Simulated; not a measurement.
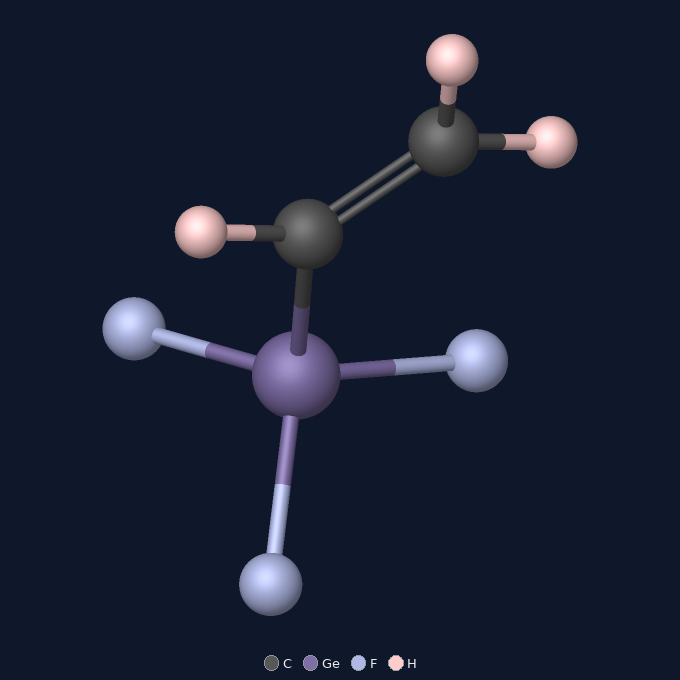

Harmonic vibrations computed with RKS PBE0-D4/def2-TZVP at a stationary point of the same level.

> How many imaginary frequencies does it have?

A minimum: no imaginary frequency, and the lowest mode lies at 65 cm⁻¹.

> How many vibrational modes are there, and where do they lie?

21 modes: 65, 131, 159, 229, 242, 270, 346, 536, 627, 735, 748, 750, 1021, 1026, 1034, 1284, 1441, 1675, 3149, 3193, 3238 cm⁻¹.

Run time: a run of the PBE0-D4/def2-TZVP vibrational analysis behind this (9 atoms in its input) took 2.1 min of wall time on 4 threads of Intel Xeon Platinum 8488C. The host was shared with other jobs. The program was a development build.
